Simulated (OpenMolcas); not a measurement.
**SiClF (SMILES F[Si]Cl): HF/Ahlrichs_VTZ (hessian update BFGS)**

We compute an optimisation with harmonic vibrations of SiClF. 

Program for the calculation: OpenMolcas 26.06.

4 further runs of the same task are left out: 4 set aside as unsound or not needed.

## (1) The molecule

The species is SiClF (3 atoms), meant as a singlet with charge 0. As SMILES, `F[Si]Cl`. All atoms were displaced at random from a relaxed shape. The run starts from this shape.

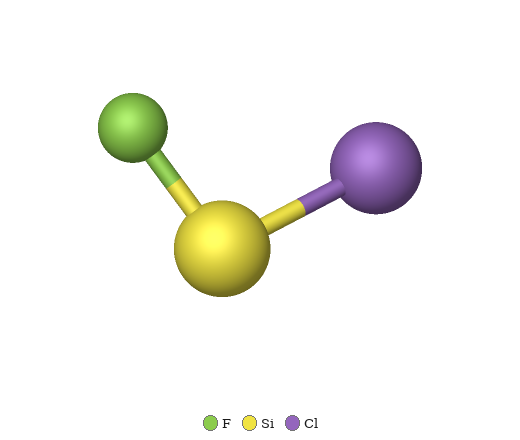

The structure, seen from a chosen angle (fluorine green, silicon yellow, chlorine purple).

## (2) An optimisation with harmonic vibrations at HF/Ahlrichs_VTZ (hessian update BFGS)

Input file geom.xyz:

```xyz
3

F      0.652018    -1.146448     0.168931
Si    -0.612140    -0.348485    -0.355720
Cl    -0.034598     1.522256     0.129916
```

Input file calc.input:

```
&gateway
  coord
  geom.xyz
  basis
  Ahlrichs_VTZ
  group
  NoSym
>>> EXPORT MOLCAS_MAXITER=60
>>> Do While

&seward

&scf
  prorbitals
  0

&slapaf
  c1-diis
  hupdate
  BFGS
>>> EndDo
>>> COPY $Project.Opt.xyz $CurrDir/final.xyz
>>> COPY $Project.slapaf.h5 $CurrDir/final.slapaf.h5

&mckinley

&mclr
  thermochemistry
  1
  1.0
  298.15
  End of PT
```

Command:

```sh
$ export MOLCAS_MEM=1860
$ pymolcas calc.input > calc.log
```

Log:

```text
--- Start Module: gateway ---
[...]
--- Stop Module: gateway /rc=_RC_ALL_IS_WELL_ ---
[...]
      Basis functions           59
[...]
       Convergence after  10 Iterations
[...]
::    Total SCF energy                               -847.9101682177
[...]
 *              Molecular gradients               *
 **************************************************
  Irreducible representation: a
 ------------------------------------------------------------------------------------------
                              X                       Y                       Z
 ------------------------------------------------------------------------------------------
  F1               -4.52073535390660E-02    2.99409103243971E-02   -1.86073632847723E-02
  SI2               6.49360303106050E-02    3.70383968842614E-02    3.55349248283883E-02
  CL3              -1.97286767715297E-02   -6.69793072086406E-02   -1.69275615436053E-02
 ------------------------------------------------------------------------------------------
[...]
 Geometry is converged in   8 iterations to a Minimum Structure
*****************************************************************************************************************
*****************************************************************************************************************
++ Geometry section
********************************************************************************
  Geometrical information of the final structure
********************************************************************************
  NOTE: on convergence the final predicted structure will be printed here.
  This is not identical to the structure printed in the head of the output.
 *********************************************************
[...]
       Convergence after   3 Iterations
[...]
::    Total SCF energy                               -847.9260002087
[...]
      Total spin, S                                     0.0000000000
[...]
      Total electronic charge=   40.000000
      Total            charge=   -0.000000
[...]
      Dipole Moment (debye):
      Origin of the operator (angstrom)=   -0.0757    0.2829   -0.0264
                   X= -2.6349E+00               Y= -1.8029E+00               Z= -1.4749E+00           Total=  3.5169E+00
      Quadrupole Moment (debye*angstrom):
[...]
--- Start Module: mclr ---
[...]
     Frequency:        i2.95     i0.03      0.01      0.01      0.99      4.19
[...]
     Frequency:       253.13    463.42    773.28
[...]
--- Stop Module: mclr /rc=_RC_ALL_IS_WELL_ ---
[...]
--- Start Module: mclr ---
[...]
        Frequency:            4.19 cm-1
      ---------------------------------
[...]
        Frequency:          253.13 cm-1
      ---------------------------------
[...]
        Frequency:          463.42 cm-1
      ---------------------------------
[...]
        Frequency:          773.28 cm-1
      ---------------------------------
[...]
--- Stop Module: mclr /rc=_RC_ALL_IS_WELL_ ---
[...]
```

It took 24 s on 1 thread of Arm Neoverse V1, shared host; peak memory 0.4 GiB.

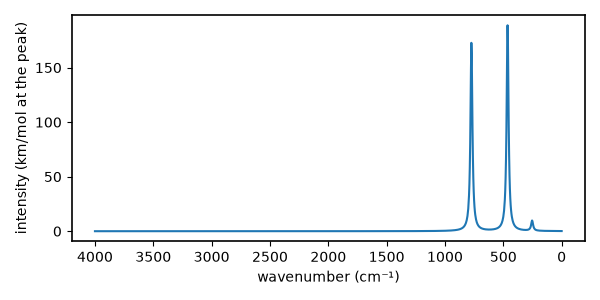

Harmonic infrared spectrum, unscaled, lines broadened by 10 cm⁻¹.

## (3) Outcome

At HF/Ahlrichs_VTZ (hessian update BFGS):

| quantity | value |
| --- | --- |
| total energy | -847.92600 Eh |
| dipole moment | 3.52 D |
| HOMO energy | -11.34 eV |
| LUMO energy | -0.50 eV |
| HOMO–LUMO gap | 10.85 eV |
| lowest harmonic wavenumber | 253 cm⁻¹ |
| highest harmonic wavenumber | 773 cm⁻¹ |
| zero-point energy | 8.9 kJ/mol |
| ideal-gas entropy at 298.15 K and 1 atm (symmetry number 1 as used) | 66.3 cal/(mol K) |

What this shows: At the final geometry: Bond lengths: F1–Si2 1.668 Å, Si2–Cl3 2.215 Å. Angles: F1–Si2–Cl3 97.8°. All 3 modes are real, so the shape is a minimum at this level.
